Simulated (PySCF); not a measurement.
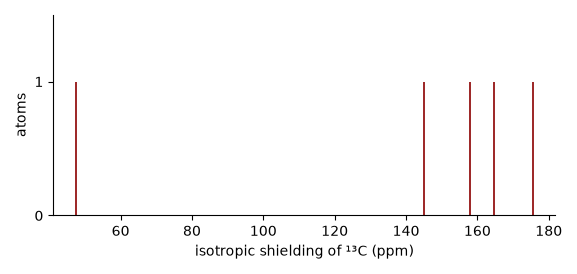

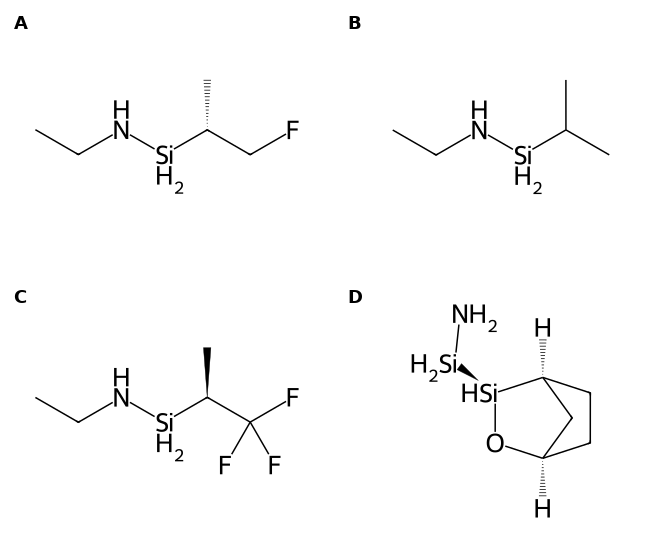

The sticks are computed shieldings of one of the molecules, for one fixed geometry (GFN2-xTB) with near-equal lines merged to their mean. Low shielding means a high chemical shift. Method: GIAO PBE0/pcSseg-1 NMR shielding, non-relativistic, gas phase (PySCF 2.14.0).

**Which molecule gives this pattern?**

C, `CCN[SiH2][C@@H](C)C(F)(F)F`. Its 5 C atoms give lines at 47.5, 145.1, 158.0, 164.7, 175.4 ppm.

The geometry is semi-empirical. Around Si such bond lengths and angles can be off by a tenth of an ångström or more and by several degrees, and values that hang on the shape move with them.

Timing: 4 timed runs behind this (PBE0/pcSseg-1 NMR shielding; inputs of 22 atoms) needed 60 to 94 s of wall time each, on one thread of Arm Neoverse N1. The hosts were shared with other jobs.
